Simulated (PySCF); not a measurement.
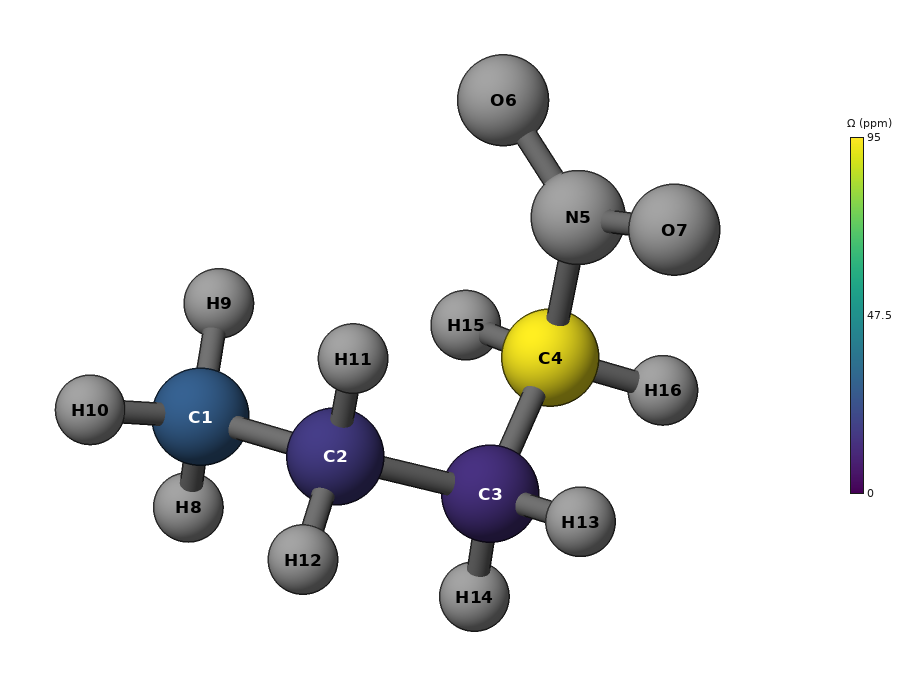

The C atoms are coloured by the span of their shielding tensor. The geometry was computed by an optimisation with GFN2-xTB. No frequency run is at hand to confirm it as a minimum. Properties computed with GIAO PBE0/pcSseg-1 NMR shielding, non-relativistic, gas phase (PySCF 2.14.0). Principal shieldings σ11 ≤ σ22 ≤ σ33, span Ω = σ33 − σ11, skew κ = 3(σiso − σ22)/Ω.

Question. Which C atom has the most anisotropic shielding?

Answer. C4, with a span of 94 ppm.

Give the shielding tensors of the C atoms.

| atom | σ11 | σ22 | σ33 | σiso | Ω | κ |
| --- | --- | --- | --- | --- | --- | --- |
| C1 | 159.4 | 174.4 | 187.8 | 173.9 | 28.4 | −0.06 |
| C2 | 156.8 | 167.5 | 173.3 | 165.9 | 16.4 | −0.30 |
| C3 | 147.2 | 150.0 | 160.4 | 152.5 | 13.1 | 0.58 |
| C4 | 79.3 | 91.7 | 173.2 | 114.7 | 93.9 | 0.74 |

Shieldings and span in ppm.

Timing: the PBE0/pcSseg-1 NMR shielding run behind this (16 atoms in its input) took 20 s on one thread (processor not recorded).
